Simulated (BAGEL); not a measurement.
**CH5AlO2 (SMILES C[Al](O)O), step by step**

We compute the energy (HF/def2-SVP), then the energy (NEVPT2(2,2)/def2-SVP) of CH5AlO2. 

The results are computed with BAGEL 1.2.2.

## 1. The molecule

CH5AlO2: 9 atoms, total charge 0, spin state singlet. As SMILES, `C[Al](O)O`. The O4–H9 distance was set to 1.527 Å, away from the relaxed value. At this shape the atoms don't form one bonded unit as the SMILES string has it.

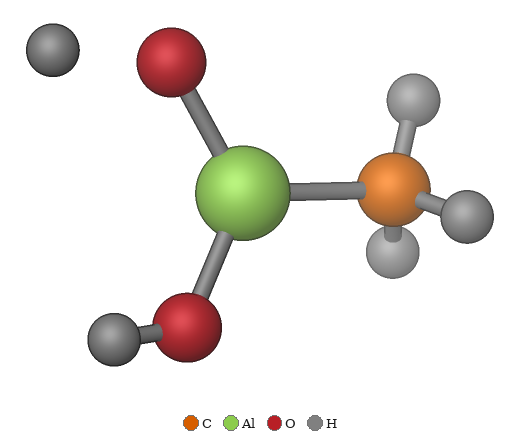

The structure, seen from a chosen angle (carbon orange, aluminium green, oxygen red, hydrogen grey).

## 2. A single-point energy at HF/def2-SVP (density fitting with svp-jkfit) (run 1)

Contents of job.json:

```json
{ "bagel": [

{
  "title": "molecule",
  "basis": "svp",
  "df_basis": "svp-jkfit",
  "angstrom": true,
  "geometry": [
    { "atom": "C", "xyz": [       0.005129,       1.491229,      -1.460270 ] },
    { "atom": "Al", "xyz": [       0.028949,       0.078499,      -0.140550 ] },
    { "atom": "O", "xyz": [       0.987979,      -1.291461,      -0.432900 ] },
    { "atom": "O", "xyz": [      -0.903501,       0.249859,       1.267960 ] },
    { "atom": "H", "xyz": [      -0.196731,       1.093759,      -2.458480 ] },
    { "atom": "H", "xyz": [      -0.750411,       2.244919,      -1.229920 ] },
    { "atom": "H", "xyz": [       0.976079,       1.992609,      -1.510880 ] },
    { "atom": "H", "xyz": [       1.078569,      -2.040911,       0.151140 ] },
    { "atom": "H", "xyz": [      -0.984140,      -0.767250,       2.404460 ] }
  ]
},

{ "title": "hf" },

{ "title": "print", "file": "orbitals.molden", "orbitals": true }

]}
```

On the command line:

```sh
$ BAGEL_NUM_THREADS=1 BAGEL job.json > job.out
```

Output:

```text
* using 1 threads per process

  ===============================================================
  ===============================================================

  *** Geometry ***

  { "atom" : "C", "xyz" : [      0.009692,      2.818014,     -2.759510 ] },
  { "atom" : "Al", "xyz" : [      0.054706,      0.148342,     -0.265601 ] },
  { "atom" : "O", "xyz" : [      1.867010,     -2.440508,     -0.818062 ] },
  { "atom" : "O", "xyz" : [     -1.707369,      0.472165,      2.396097 ] },
  { "atom" : "H", "xyz" : [     -0.371768,      2.066905,     -4.645854 ] },
  { "atom" : "H", "xyz" : [     -1.418071,      4.242282,     -2.324212 ] },
  { "atom" : "H", "xyz" : [      1.844522,      3.765485,     -2.855149 ] },
  { "atom" : "H", "xyz" : [      2.038200,     -3.856763,      0.285613 ] },
  { "atom" : "H", "xyz" : [     -1.859755,     -1.449892,      4.543771 ] },

  Number of auxiliary basis functions:      447

  Since a DF basis is specified, we compute 2- and 3-index integrals:
    o Being stored without compression. Storage requirement is 0.026 GB

  Number of basis functions:       85
  Number of electrons      :       40

    * METHOD: MOLECULE                             0.11

  *** RHF ***

  === Nuclear Repulsion ===
   155.9408717982

      * DIIS with orbital gradients will be used.

  === RHF iteration (svp) ===
      0       -431.76557579          0.02737454           0.03
      1       -431.95410403          0.02130462           0.03
      2       -432.17971469          0.00266941           0.03
      3       -432.18372890          0.00115198           0.03
      4       -432.18474602          0.00027942           0.03
      5       -432.18482860          0.00011121           0.03
      6       -432.18484433          0.00004735           0.03
      7       -432.18484905          0.00001307           0.03
      8       -432.18484948          0.00000710           0.03
      9       -432.18484965          0.00000273           0.03
     10       -432.18484967          0.00000135           0.03
     11       -432.18484967          0.00000040           0.03
     12       -432.18484967          0.00000016           0.03
     13       -432.18484967          0.00000006           0.03
     14       -432.18484967          0.00000003           0.03
     15       -432.18484967          0.00000001           0.03
     16       -432.18484967          0.00000001           0.03
    * SCF iteration converged.

    * Permanent dipole moment:
           (   -0.011549,     0.696053,    -0.674887) a.u.

    * METHOD: HF                                   0.55

    * METHOD: PRINT                                0.01

  ===============================================================
```

Run time: 0.84 s. Hardware: 1 thread of AMD EPYC 9R45 (Zen 5), shared host; peak memory 0.15 GiB.

## 3. The energy at NEVPT2(2,2)/def2-SVP (density fitting with svp-jkfit) (run 2)

Contents of calc.json:

```json
{ "bagel": [

{
  "title": "molecule",
  "basis": "svp",
  "df_basis": "svp-jkfit",
  "angstrom": true,
  "geometry": [
    { "atom": "C", "xyz": [       0.005129,       1.491229,      -1.460270 ] },
    { "atom": "Al", "xyz": [       0.028949,       0.078499,      -0.140550 ] },
    { "atom": "O", "xyz": [       0.987979,      -1.291461,      -0.432900 ] },
    { "atom": "O", "xyz": [      -0.903501,       0.249859,       1.267960 ] },
    { "atom": "H", "xyz": [      -0.196731,       1.093759,      -2.458480 ] },
    { "atom": "H", "xyz": [      -0.750411,       2.244919,      -1.229920 ] },
    { "atom": "H", "xyz": [       0.976079,       1.992609,      -1.510880 ] },
    { "atom": "H", "xyz": [       1.078569,      -2.040911,       0.151140 ] },
    { "atom": "H", "xyz": [      -0.984140,      -0.767250,       2.404460 ] }
  ]
},

{ "title": "hf" },

{ "title": "casscf", "nstate": 1, "nact": 2, "nclosed": 19, "active": [13, 21], "maxiter": 200, "natocc": true },

{ "title": "nevpt2", "nstate": 1, "nact": 2, "nclosed": 19, "active": [13, 21], "maxiter": 200, "natocc": true, "ncore": 8 },

{ "title": "print", "file": "orbitals.molden", "orbitals": true }

]}
```

On the command line:

```sh
$ BAGEL_NUM_THREADS=1 BAGEL calc.json > calc.out
```

Output:

```text
* using 1 threads per process

  ===============================================================
  ===============================================================

  *** Geometry ***

  { "atom" : "C", "xyz" : [      0.009692,      2.818014,     -2.759510 ] },
  { "atom" : "Al", "xyz" : [      0.054706,      0.148342,     -0.265601 ] },
  { "atom" : "O", "xyz" : [      1.867010,     -2.440508,     -0.818062 ] },
[... 5 lines of this table left out ...]
  { "atom" : "H", "xyz" : [     -1.859755,     -1.449892,      4.543771 ] },

  Number of auxiliary basis functions:      447

  Since a DF basis is specified, we compute 2- and 3-index integrals:
    o Being stored without compression. Storage requirement is 0.026 GB

  Number of basis functions:       85
  Number of electrons      :       40

    * METHOD: MOLECULE                             0.11

  *** RHF ***

[... 11 lines left out ...]
    * SCF iteration converged.
[... 1 line left out ...]
    * Permanent dipole moment:
[... 27 lines left out ...]
    * Second-order optimization converged. *

     guess   0:   closed 1.                   open ..

  === FCI iteration ===

      0  0      -432.18124712     1.02e-01      0.00
      1  0      -432.23665681     1.49e-02      0.00
      2  0 *    -432.23825940     4.89e-16      0.00

     * ci vector, state   0, <S^2> = 0.0000
       2.     0.9628018152
       .2    -0.2702085578

    * METHOD: CASSCF                               2.37

    * freezing 8 orbitals

  === DF-NEVPT2 calculation ===

    * 3-index integral transformation done
    * assembly done

      NEVPT2 correlation energy:   -0.5562343920      0.10

          (+0)     -0.4785756108
          (+0)'    -0.0287482174
          (+1)     -0.0089275290
          (+1)'    -0.0000000000
          (+2)     -0.0006399484
          (-1)     -0.0358530310
          (-1)'     0.0000000000
          (-2)     -0.0034900554

      NEVPT2 total energy:       -432.7944937933

    * METHOD: NEVPT2                               0.16

    * METHOD: PRINT                                0.01

  ===============================================================
```

It took 3.6 s on 1 thread of AMD EPYC 9R45 (Zen 5), shared host; peak memory 0.15 GiB.

## 4. What came out

```
                                 quantity          value
         run 1, HF/def2-SVP: total energy  -432.18485 Eh
        run 1, HF/def2-SVP: dipole moment         2.46 D
          run 1, HF/def2-SVP: HOMO energy      -11.60 eV
          run 1, HF/def2-SVP: LUMO energy        1.45 eV
        run 1, HF/def2-SVP: HOMO–LUMO gap       13.05 eV
run 2, NEVPT2(2,2)/def2-SVP: total energy  -432.79449 Eh
```
